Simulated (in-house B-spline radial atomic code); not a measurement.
The copper ion Cu²⁺ in the configuration [Ar] 3d9 (high spin). Level of theory: non-relativistic exchange-only LDA (Slater), spin-polarised, spherical fractional occupations, point nucleus, basis-set limit. Computed with an in-house B-spline radial code.

```
Z = 29
electrons = 27.0
configuration = [Ar] 3d9
hamiltonian = nr
method = lda,
spin_polarised = True
```

Launched within a batch that task.json describes:
```bash
python run_scf.py task.json out
```

Wanted: the electron density ρ(r) on a logarithmic scale.

The density falls from 16000 electrons/bohr³ at the inner end (r = 0.00069 bohr) to 0.001 at r = 2.94 bohr, a common measure of the size of an atom or ion. At the nucleus d ln ρ/dr is −58 per bohr, near the cusp value −2Z = −58. The steps in the slope mark the shells; the radial density has its minima at 0.079 and 0.38 bohr.

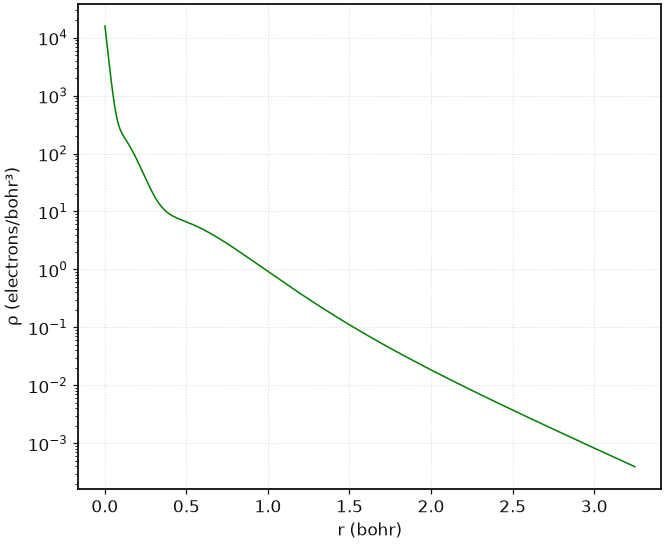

Time and hardware: the calculation behind this took 0.15 s (wall time) on one thread (processor not recorded).
